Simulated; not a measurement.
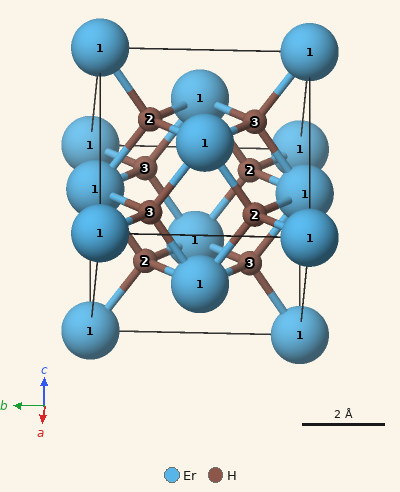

The structure (ball-and-stick view of the cell 4 times as large as that of the calculation, set on its symmetry axes, seen at an oblique angle; atoms are numbered from 1 in the order of the input). An atom can appear more than once, as a periodic image.

## ErH2: single-point calculation

ErH2 (Fm-3m, 3 atoms in the cell), set up with DFT, PBE, plane waves, PAW, Ueff = 6 eV on Er f.

The structure was built on a prototype by a generator; it need not be a known phase.

### Input file
```yaml
crystal:
  lattice:
    - [0.0, 2.5615012963, 2.5615012963]
    - [2.5615012963, 0.0, 2.5615012963]
    - [2.5615012963, 2.5615012963, 0.0]
  atoms:
    - { symbol: Er, position: [0.0, 0.0, 0.0], spin: 3.0 }
    - { symbol: H, position: [0.25, 0.25, 0.25] }
    - { symbol: H, position: [0.75, 0.75, 0.75] }
basis:
  ecutwfc: 420
  ecutrho_ratio: 4
kpoints:
  mp_grid: { grid: [8, 8, 8] }
hamiltonian:
  xc: pbe
  hubbard: { sites: [{ species: Er, l: f, u_eff: 6.0 }] }
  pseudopotentials: { kind: paw, source: jth }
scf:
  occupations: { method: gaussian, width: 0.05 }
output:
  forces: true
  stress: true
magnetization:
  spin_polarized: true
```

Run on 4 threads of Arm Neoverse V1, 24 GiB of memory available, shared host.

Command:
```bash
dft run input.yaml --threads 4 --pin off --max-ram 9216MiB --backend cpu --events-out ev --progress --plain --runs-dir out
```

### Log
```
Error: no pseudopotential record for Er at [file] Nothing was run.
  By this build's list the table `kind: paw`, `source: jth` of `hamiltonian.pseudopotentials` has no Er in this build's library.
Fix: take Er from another table that serves this run, or name a record of your own for Er alone.
  `kind`, and `accuracy` or `source` (`level` with this project's own files alone, `core` of norm-conserving files with no table named), under `hamiltonian.pseudopotentials` apply to every element of the deck. For PBE this build's library has files of Er, which may not all serve this run, under
    kind: paw      source: dft, or accuracy: standard or stringent (the limits of `source: dft`: that key's Limitations)
    kind: nc       accuracy: lanthanide_3plus (`lanthanide_3plus` for 3+ ions alone)
  To change Er alone, name a record of the deck's `kind` under `hamiltonian.pseudopotentials.paw`, as `Er: <path>` (`python -m dft.pseudopotential add <file.upf> <file.paw>` makes one from a UPF file).
  `python` is the interpreter of the environment that holds the engine's wheel, or a checkout's `.venv/bin/python`.
```

### Outcome

- outcome: refused by the program
- space group (tolerance 0.01 Å): Fm-3m (225)

### What went wrong

Settings chosen away from the usual ones: kpoints.mp_grid.grid = [8, 8, 8], hamiltonian.pseudopotentials = {"kind": "paw", "source": "jth"}. The program refused the input: “no pseudopotential record for Er at [file] Nothing was run. By this build's list the table `kind: paw`, `source: jth` of `hamiltonian.pseudopotentials` has no Er in this build's library. Fix: take Er from another table that serves this run, or name a record of your own for Er alone …”

Time and hardware: the run behind this (3 atoms in its input) lasted 0.04 s of wall time on 4 threads of Arm Neoverse V1. The machine was shared, and the program was a development build.
